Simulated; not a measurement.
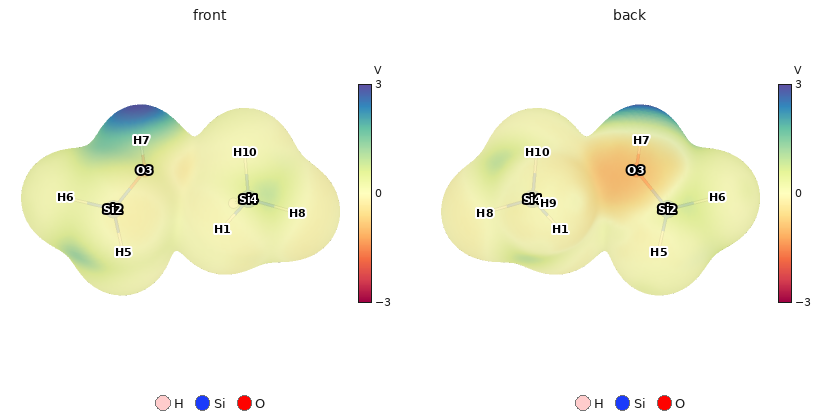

The picture shows: SiH4···H3OSi (doublet). The molecular electrostatic potential painted on the density surface at 0.002 e/bohr³, seen from the front and from behind; the colour scale runs from red (negative) to blue (positive).

The product side of a reaction path; geometry: PBE0-D4/def2-TZVP.

Method: UKS PBE0-D4/def2-TZVPP.

```csv
atom,x (Å),y (Å),z (Å)
H,0.0263,0.8752,1.4357
Si,1.9102,-0.2974,-0.9652
O,0.3631,-0.8838,-1.0127
Si,-1.4078,0.5500,1.2277
H,1.7858,1.1684,-1.1815
H,2.7489,-0.9202,-2.0372
H,0.2516,-1.8359,-0.9970
H,-2.2029,1.2142,2.2954
H,-1.8617,1.0463,-0.0932
H,-1.6137,-0.9166,1.3281
```

Where is the surface potential most negative and most positive?

Answer. The most negative region (about −1.0 V) lies over O3, the most positive (about +2.9 V) over H7. O3 is a likely acceptor of a hydrogen bond.

Cost: the PBE0-D4/def2-TZVPP run behind this (10 atoms in its input) took 4.5 s (wall time) on 4 threads of Arm Neoverse V1. The host was shared, so the time is rough. The program was a development build.
